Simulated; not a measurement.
# H-type WS2 bilayer (3R stacking): dipole of the cell against applied field, fitted and tested on a withheld row

System: H-type WS2 bilayer (3R stacking), 4 S and 2 W in the cell. Cell as run: a = 3.158, b = 3.158, c = 27.214 Å, angles 90.0, 90.0, 120.0°, 6 atoms. From the study “H-type WS2 bilayer (3R stacking) in a perpendicular field”.

Method: plane-wave DFT, PBE-D3(BJ), built-in PAW; response to a field along the normal, atoms held. The program's warnings: xc potential rough in thin density. Semilocal functionals give gaps that are too small, and excitons are not included. Spin-orbit coupling is left out, which matters for the bands of elements this heavy.

Results; the value marked ? is withheld:

```tsv
applied field (V/Å)	dipole of the cell (e·Å)
-0.4	?
-0.3	-0.1435
-0.2	-0.0944
-0.1	-0.0454
-0.05	-0.0208
0	0.0037
0.05	0.0282
0.1	0.0527
0.2	0.1018
0.3	0.1509
0.4	0.2000
```

**Question.** Choose a law, fit it, and give the withheld dipole of the cell (applied field = -0.4 V/Å).

**Law.** In a weak field the induced dipole is proportional to the field, so the points should lie on a straight line whose intercept is the permanent dipole. In symbols, p = c0 + c1 F, with dipole of the cell in e·Å.

**Fit.** Least squares on 10 rows: the means are 0.04 for F and 0.02332 for the value; the sums about the means are Sxx = 0.429 and Sxy = 0.210492. So c1 = Sxy/Sxx = 0.490657 and c0 = 0.02332 − c1 × 0.04 = 0.0036937.

```tsv
applied field (V/Å)	computed	fit	computed − fit
-0.3	-0.1435	-0.14350	0.00000
-0.2	-0.0944	-0.09444	0.00004
-0.1	-0.0454	-0.04537	-0.00003
-0.05	-0.0208	-0.02084	0.00004
0	0.0037	0.00369	0.00001
0.05	0.0282	0.02823	-0.00003
0.1	0.0527	0.05276	-0.00006
0.2	0.1018	0.10183	-0.00003
0.3	0.1509	0.15089	0.00001
0.4	0.2000	0.19996	0.00004
```

The slope, 0.491 e Å²/V, is the response of the cell; times 14.40 eV Å it is a polarisability volume α of 7.07 Å³. Over the cell's area of 8.639 Å², 4πα/A = 10.3 Å, which in a slab model is d (1 − 1/ε).

**Prediction.** At applied field = -0.4 V/Å the law predicts -0.19257 e·Å. The computed value is -0.1926 e·Å, within one unit of its last digit of the prediction. The row lies beyond the fitted rows, so this is an extrapolation. The miss is of the size of the rounding of the printed values.

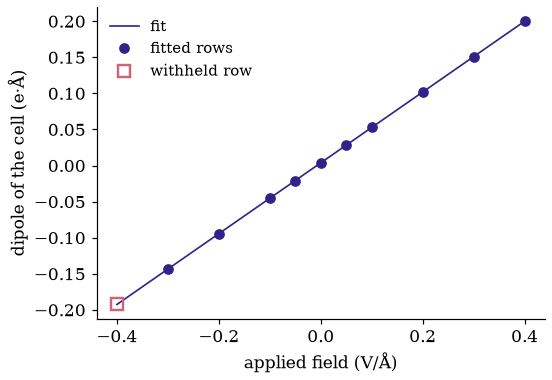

The rows, the fitted law and the withheld row.

Measured cost of this study's runs, whether or not they are used above (PBE-D3(BJ), WS2, 6 atoms, k-mesh 18×18×1, cutoff 420 eV), all on 2 threads of Intel Xeon at 2.50GHz (Skylake/Cascade Lake), shared host:

| run | runs | wall time |
| --- | --- | --- |
| SCF, bands and DOS | 1 | 47 s |
| SCF and bands | 10 | 48 to 54 s each |

[Logs are printed without paths, hosts, clocks, repeated set-up lines and the standing remarks that a program may print on its own settings, such as how far it seeks lower states.]

[Hosts, paths, dates, database ids (printed as entryN), source tags and the programs' standing remarks are cut or masked in the printed files.]

[Maps of the electrostatic potential energy from the program leave out the sawtooth potential of an applied field or a dipole correction, so their vacuum need not be flat; planar profiles and work functions include it.]
